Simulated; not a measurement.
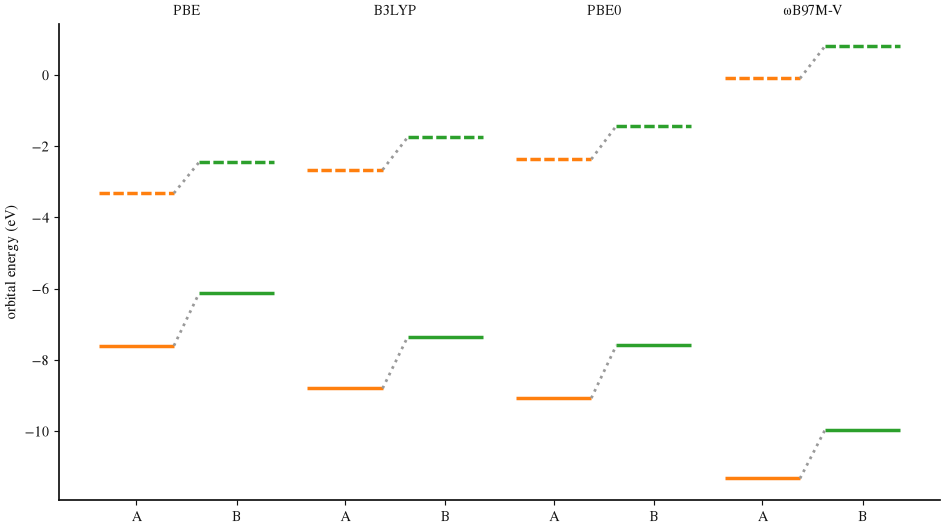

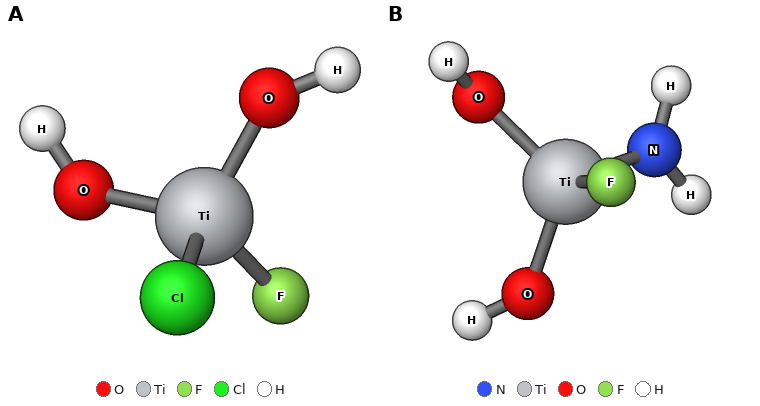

One change: A, TiH₂O₂ClF (SMILES [OH][Ti]([OH])([F])[Cl]), becomes B, TiNH₄O₂F (SMILES [NH2][Ti]([OH])([OH])[F]). Cl on Ti is replaced by NH₂. HOMO (solid) and LUMO (dashed) computed in def2-TZVPP at PBE0-D4/def2-TZVP geometries, both minima by their frequencies, gas phase. Empty levels above zero depend strongly on the basis.

**What does the change do to HOMO and LUMO?**

PBE: the HOMO rises by 1.47 eV, the LUMO rises by 0.86 eV, and the separation goes from 4.28 to 3.68 eV. B3LYP: the HOMO rises by 1.44 eV, the LUMO rises by 0.91 eV, and the separation goes from 6.14 to 5.60 eV. PBE0: the HOMO rises by 1.49 eV, the LUMO rises by 0.94 eV, and the separation goes from 6.71 to 6.16 eV. ωB97M-V: the HOMO rises by 1.36 eV, the LUMO rises by 0.91 eV, and the separation goes from 11.23 to 10.77 eV.

**Do the functionals agree on the effect?**

They agree on the direction for both levels; the HOMO shift lies between 1.36 and 1.49 eV and the LUMO shift between 0.86 and 0.94 eV, while the separations themselves differ by up to 7.1 eV between functionals.
